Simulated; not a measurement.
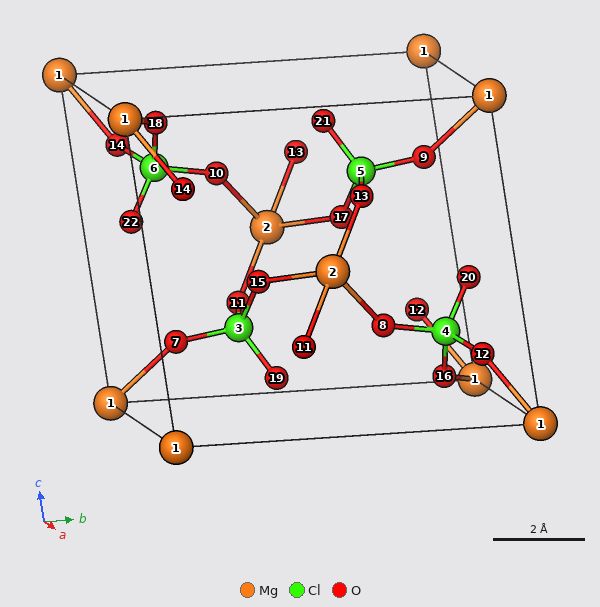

**Figure 1.** The input geometry (ball-and-stick view of the cell of the calculation, seen slightly off an axis; atoms are numbered from 1 in the order of the input). Near neighbours in the crystal (not all of them lie inside the picture): Mg has 6 O at 2.02 to 2.08 Å; Cl has 4 O at 1.39 to 1.47 Å; O has 1 Cl at 1.44 to 1.47 Å and 1 Mg at 2.02 to 2.08 Å; O has 1 Cl at 1.39 Å.

**Run report: MgCl2O8, field-gradient calculation (part 1 of 2)**

The run: field-gradient calculation of MgCl2O8 (P2₁/c, 22 atoms in the cell). Method and program: DFT, PBE, plane-wave PAW, default files, scalar-relativistic, no spin polarisation.

It belongs to a series of runs on one base structure; here: z stretched by -4 %. Figures and captions count atoms from 1; the log counts them from 0 in places.

**Input file**
```yaml
crystal:
  lattice:
    - [4.85705, 0.0, 0.0]
    - [0.0, 8.41719, 0.0]
    - [-3.7892867554, 0.0, 6.6250845961]
  atoms:
    - { symbol: Mg, position: [0.0, 0.0, 0.0] }
    - { symbol: Mg, position: [0.0, 0.5, 0.5] }
    - { symbol: Cl, position: [0.3088167611, 0.3309769723, 0.2477988185] }
    - { symbol: Cl, position: [0.6911832389, 0.8309769723, 0.2522011815] }
    - { symbol: Cl, position: [0.6911832389, 0.6690230277, 0.7522011815] }
    - { symbol: Cl, position: [0.3088167611, 0.1690230277, 0.7477988185] }
    - { symbol: O, position: [0.2793012054, 0.1593588296, 0.2134662942] }
    - { symbol: O, position: [0.7206987946, 0.6593588296, 0.2865337058] }
    - { symbol: O, position: [0.7206987946, 0.8406411704, 0.7865337058] }
    - { symbol: O, position: [0.2793012054, 0.3406411704, 0.7134662942] }
    - { symbol: O, position: [0.0542894603, 0.3809514314, 0.2861581435] }
    - { symbol: O, position: [0.9457105397, 0.8809514314, 0.2138418565] }
    - { symbol: O, position: [0.9457105397, 0.6190485686, 0.7138418565] }
    - { symbol: O, position: [0.0542894603, 0.1190485686, 0.7861581435] }
    - { symbol: O, position: [0.6094999827, 0.3559480658, 0.4266990996] }
    - { symbol: O, position: [0.3905000173, 0.8559480658, 0.0733009004] }
    - { symbol: O, position: [0.3905000173, 0.6440519342, 0.5733009004] }
    - { symbol: O, position: [0.6094999827, 0.1440519342, 0.9266990996] }
    - { symbol: O, position: [0.2967041284, 0.4143778584, 0.0869742598] }
    - { symbol: O, position: [0.7032958716, 0.9143778584, 0.4130257402] }
    - { symbol: O, position: [0.7032958716, 0.5856221416, 0.9130257402] }
    - { symbol: O, position: [0.2967041284, 0.0856221416, 0.5869742598] }
kpoints:
  mp_grid: { grid: [5, 3, 3] }
scf:
  occupations: { method: fermi_dirac, width: 0.02 }
hamiltonian:
  xc: pbe
  pseudopotentials: { kind: paw }
output:
  forces: true
  stress: true
  populations: true
  efg:
    quadrupole_moments_barn: { Mg: 0.1994, Cl: -0.08112, O: -0.02558 }
    contact_densities: true
```

Machine: 2 threads of Arm Neoverse N1, 54 GiB of memory available, shared host.

Command:
```bash
dft run input.yaml --threads 2 --pin off --max-ram 5120MiB --backend cpu --events-out ev --progress --plain --runs-dir out
```

**What the program printed**
```
Engine: dft, aarch64-unknown-linux-gnu
Pseudopotentials: kind: paw
Pseudopotential: Mg, paw, valence charge 10, recommended cutoff 420 eV (normal), Mg.paw
Pseudopotential: Cl, paw, valence charge 7, recommended cutoff 420 eV (normal), Cl.paw
Pseudopotential: O, paw, valence charge 6, recommended cutoff 420 eV (normal), O.paw
Functional definition: PBE
  parameter kappa = 0.804
  parameter beta = 0.06672455060314922
  exchange = pbe_x(kappa = kappa, mu = beta*pi^2/3)
  correlation = pbe_c(beta = beta)
Crystal: 22 atoms, lattice volume = 270.851 Å³
Basis set: ecut = 420 eV, 5289 PW (Γ), exchange–correlation on 72×120×108 points (8 copies of the dense FFT grid, shifted against one another)
Bands: 94, of which v1, the nominal top of the filled ones, is band 72 counted from 1 (71 counted from 0)
Symmetry: 4 space group operations
Space group: P21/c (ITA 14), of the structure as read, at distance tolerance 6.5e-5 Å
k-points: 16 of 45
Non-local potential: Mg, projectors of the file, l = 0: 3, l = 1: 2, l = 2: 1
Non-local potential: Cl, projectors of the file, l = 0: 2, l = 1: 2, l = 2: 2
Non-local potential: O, projectors of the file, l = 0: 2, l = 1: 2, l = 2: 1
PAW form: soft (Blöchl's): semilocal exchange-correlation on the pseudo side does not see the compensation charge
PAW one-centre angular grid: Mg, 110 points (default); XC on 64 Gauss nodes
PAW one-centre angular grid: Cl, 110 points (default); XC on 64 Gauss nodes
PAW one-centre angular grid: O, 110 points (default); XC on 64 Gauss nodes
Initial density: superposition of atomic densities (neutral atoms: chi_scale 0, normalization atom), corrected by the library's trained network
Initial wavefunctions: pseudopotential atomic-orbital guess
Functional: x = pbe(κ = 0.804, μ = 0.2195149727645171), c = pbe(β = 0.06672455060314922)
SCF iter   1: F=—  HF=-17213.520710 eV  |F-HF|=—  |Δ(HF+E_count)|=         —  Δρ=3.61e-3  dr2=2.37e-2  ethr=1.77e-3  ⟨swp⟩=6.0  Hψ=6856  notcnv=0  defer=31
preconditioner: auto → Resta (q_TF=auto, 2.456 Å⁻¹)  ε∞=3.2  [insulator: Δε(μ)=5.882 eV  Ē_g=17.182 eV  σ=0.020 eV  W_gap=1.00  n_scr=66 (ndim 8)  ℏωp=25.5 eV  f_vac=0.154  D(μ)=0.00/eV (n_scr^D=0)  ε∞_Penn≈3.2]
SCF iter   2: F=—  HF=-17213.540365 eV  |F-HF|=—  |Δ(HF+E_count)|=   1.97e-2  Δρ=2.04e-3  dr2=5.97e-3  ethr=1.65e-5  ⟨swp⟩=2.0  Hψ=2928  notcnv=0  defer=280
SCF iter   3: F=—  HF=-17213.545622 eV  |F-HF|=—  |Δ(HF+E_count)|=   5.26e-3  Δρ=9.08e-4  dr2=2.52e-3  ethr=4.15e-6  ⟨swp⟩=2.0  Hψ=2349  notcnv=0  defer=280
SCF iter   4: F=—  HF=-17213.545541 eV  |F-HF|=—  |Δ(HF+E_count)|=   8.13e-5  Δρ=1.95e-4  dr2=1.32e-4  ethr=1.75e-6  ⟨swp⟩=2.0  Hψ=2184  notcnv=0  defer=280
SCF iter   5: F=—  HF=-17213.545542 eV  |F-HF|=—  |Δ(HF+E_count)|=   1.13e-6  Δρ=6.80e-5  dr2=1.85e-5  ethr=9.16e-8  ⟨swp⟩=2.0  Hψ=2370  notcnv=0  defer=280
SCF iter   6: F=—  HF=-17213.545482 eV  |F-HF|=—  |Δ(HF+E_count)|=   6.04e-5  Δρ=3.54e-5  dr2=2.67e-6  ethr=1.28e-8  ⟨swp⟩=2.0  Hψ=2344  notcnv=0  defer=280
SCF iter   7: F=—  HF=-17213.545483 eV  |F-HF|=—  |Δ(HF+E_count)|=   9.90e-7  Δρ=2.10e-5  dr2=9.46e-7  ethr=1.86e-9  ⟨swp⟩=2.0  Hψ=2236  notcnv=0  defer=280
SCF iter   8: F=-17213.545483 eV  HF=-17213.545483 eV  |F-HF|=2.49e-8  |Δ(HF+E_count)|=   5.92e-8  Δρ=3.95e-6  dr2=2.78e-8  ethr=6.94e-11  ⟨swp⟩=11.1  Hψ=8340  notcnv=0
SCF 1 converged in 8 iterations: F = -17213.545483 eV  dr2 = 2.78e-8
  greatest PAW one-centre occupation: 1.000 electrons in one spin orbital (limit 2), on the Mg atom at site 1 (counted from 0), in its partial waves of l = 0
SCF converged after 8 iterations
Free energy (F): -17213.545483 eV
Harris-Foulkes:  -17213.545483 eV  (|F-HF|=2.49e-8)
Internal energy: -17213.545483 eV  (E = F + TS)
E sigma→0 (E₀):  -17213.545483 eV
Fermi energy:    5.632124 eV
--- Per-component energies (eV) ---
  E_band       = -1466.452537
  E_kinetic    = 3678.341097
  E_local      = -12376.143322  (includes V_loc(G=0)·N_el)
  E_nonlocal   = 1083.234929
  E_hartree    = 4427.869724
  E_xc         = -1666.471432
  E_vxc        = -2070.565452  (∫ρ·V_xc dr)
  E_paw        = -5766.239555  (= ΣΔE_a)
  E_vpaw       = -637.101415  (= ΣTr[D̂ρ^β])
  E_aug_tail   = 0.039813  (compensation charges beyond the density's cutoff)
  E_ewald      = -6594.176736
  E_smearing   = -0.000000  (= −TS)
  E_closure    = -0.000000  (closes the sum)
  Σ components = -17213.545483   (vs F -17213.545483, Δ=0.00e0)
--- Forces (eV/Å), atoms counted from 1 ---
  atom   1  Mg     0.00000000     0.00000000     0.00000000
  atom   2  Mg     0.00000000     0.00000000     0.00000000
  atom   3  Cl    -1.26487575    -0.99764545     0.27119426
  atom   4  Cl     1.26487575    -0.99764545    -0.27119426
  atom   5  Cl     1.26487575     0.99764545    -0.27119426
  atom   6  Cl    -1.26487575     0.99764545     0.27119426
  atom   7  O     -0.01437188     0.06457786     0.00083822
  atom   8  O      0.01437188     0.06457786    -0.00083822
  atom   9  O      0.01437188    -0.06457786    -0.00083822
  atom  10  O     -0.01437188    -0.06457786     0.00083822
  atom  11  O     -0.00400562    -0.12945942    -0.09427850
  atom  12  O      0.00400562    -0.12945942     0.09427850
  atom  13  O      0.00400562     0.12945942     0.09427850
  atom  14  O     -0.00400562     0.12945942    -0.09427850
  atom  15  O      0.69683578     0.15114487     1.71589733
  atom  16  O     -0.69683578     0.15114487    -1.71589733
  atom  17  O     -0.69683578    -0.15114487    -1.71589733
  atom  18  O      0.69683578    -0.15114487     1.71589733
  atom  19  O      0.63349743     0.89695589    -1.95521794
  atom  20  O     -0.63349743     0.89695589     1.95521794
  atom  21  O     -0.63349743    -0.89695589     1.95521794
  atom  22  O      0.63349743    -0.89695589    -1.95521794
  max |Σ_I F_I| component: 2.22e-16 eV/Å
--- Stress (GPa, compression-positive) ---
        6.200705       0.000000       0.330150
        0.000000       5.957415      -0.000000
        0.330153      -0.000000      14.538961
  P = ⅓ Tr σ = 8.8990 GPa (88.990 kbar)
```

Cost: the run behind this (22 atoms in its input) took 42 s (wall time) on 2 threads of Arm Neoverse N1. The machine was shared, so the time is rough. The program was a development build.
